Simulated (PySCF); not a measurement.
**C4H9AlOS2 (AlMe2(S2COMe)): density, localisation and related maps**

The calculation's input:

```
{"job": {"kind": "nmr", "xc": "PBE0", "basis": {"default": "pcSseg-1", "Al": "pcSseg-2"}}, "charge": 0, "multiplicity": 1}
Al     1.173782     0.348823     0.524256
C      1.288064     0.365801     2.476898
H      0.296488     0.455375     2.947937
H      1.904087     1.208005     2.835057
H      1.755678    -0.558630     2.856480
C      2.699824     0.275288    -0.697611
H      2.380729     0.233989    -1.751167
H      3.322667    -0.614208    -0.502283
H      3.352968     1.156873    -0.582548
S     -0.527364     1.800673    -0.273676
C     -1.298299     0.314392    -0.583084
O     -2.490923     0.369457    -1.120366
C     -3.197734    -0.828069    -1.408504
S     -0.535396    -1.164430    -0.205738
H     -4.150919    -0.513723    -1.848543
H     -2.631123    -1.446968    -2.120154
H     -3.371086    -1.403248    -0.486684
```

Command:

```sh
OMP_NUM_THREADS=1 python probes_run.py task.json out
```

Geometry: PBE0-D3(BJ)/def2-SVP.

Method: PySCF 2.14.0, PBE0/pcSseg-1 Al:pcSseg-2, SCF density, gas phase, non-relativistic.

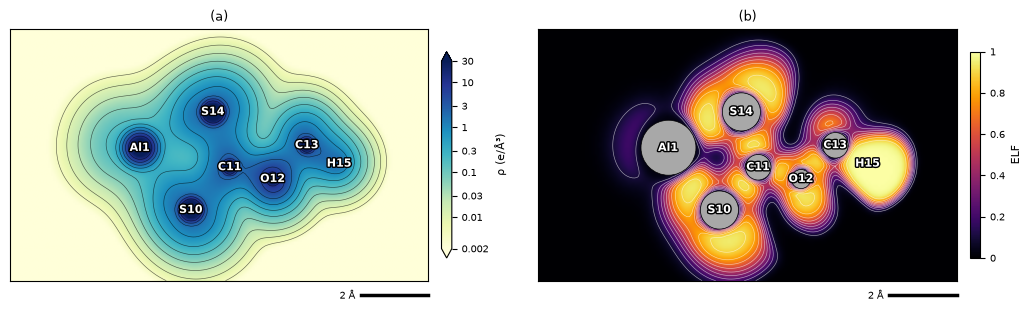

Figure 1. (a) electron density; (b) electron localisation function on the plane of atoms Al1, S14 and C11. Grey discs cover the atomic cores in the ELF map.

Read the bonding off the picture.

Answer. Atoms in the plane: Al, S, C, O and H. C–O (1.31 Å): the density is about 2.6 e/Å³ at the midpoint; the ELF peaks at about 0.90 between the atoms (a polar covalent bond). C–S (1.70 Å): the density is about 1.5 e/Å³ at the midpoint; the ELF peaks at about 0.90 between the atoms: localised, covalent bonding. Al–S (2.37 Å): ρ at the midpoint is about 0.51 e/Å³; the ELF peaks at about 0.90 in the valence shell of S, 1.0 Å from its nucleus, and is about 0.90 at the midpoint. C–H (1.10 Å): the density is about 2 e/Å³ at the midpoint; the ELF climbs to about 1 towards the hydrogen, as it does in any bond to H (an ordinary covalent bond to hydrogen). C–O (1.42 Å): the density is about 2 e/Å³ at the midpoint, with its minimum of 1.7 e/Å³ about 0.5 Å from C; the ELF peaks at about 0.90 between the atoms, as expected for a shared but strongly polarised pair. The ELF also peaks beside S10, O12 and S14, away from the bonds: lone-pair regions.

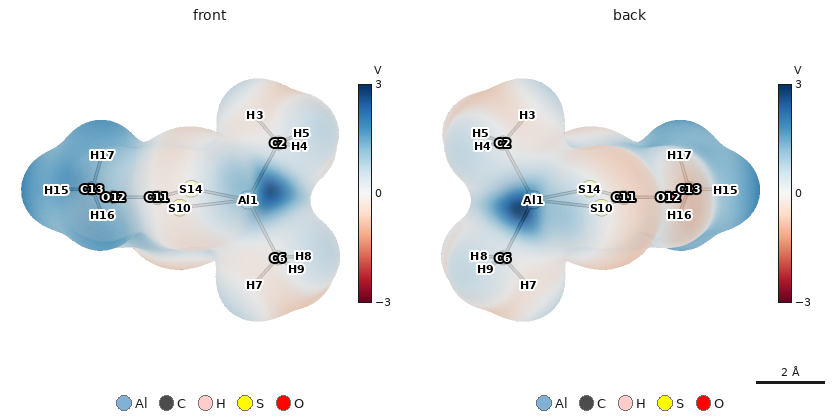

Figure 2. The electrostatic potential painted on the density surface at 0.004 e/bohr³, seen from the front and from behind; the colour scale runs from red (negative) to blue (positive).

Which sites attract a positive test charge, and which a negative one?

Answer. A positive charge is drawn to the negative regions and a negative charge to the positive ones. The most negative region (about −0.8 V, or −18 kcal/mol for a unit charge) lies over O12, the most positive (about +2.6 V, or +60 kcal/mol for a unit charge) over Al1.

How polar is the molecule by this calculation?

Answer. Its dipole moment is 2.96 D.

The PBE0/pcSseg-1 Al:pcSseg-2 NMR shielding run behind this (17 atoms in its input) took 39 s of wall time on one thread of Arm Neoverse V2, with a peak memory of 1.2 GiB. The host was shared with other jobs.
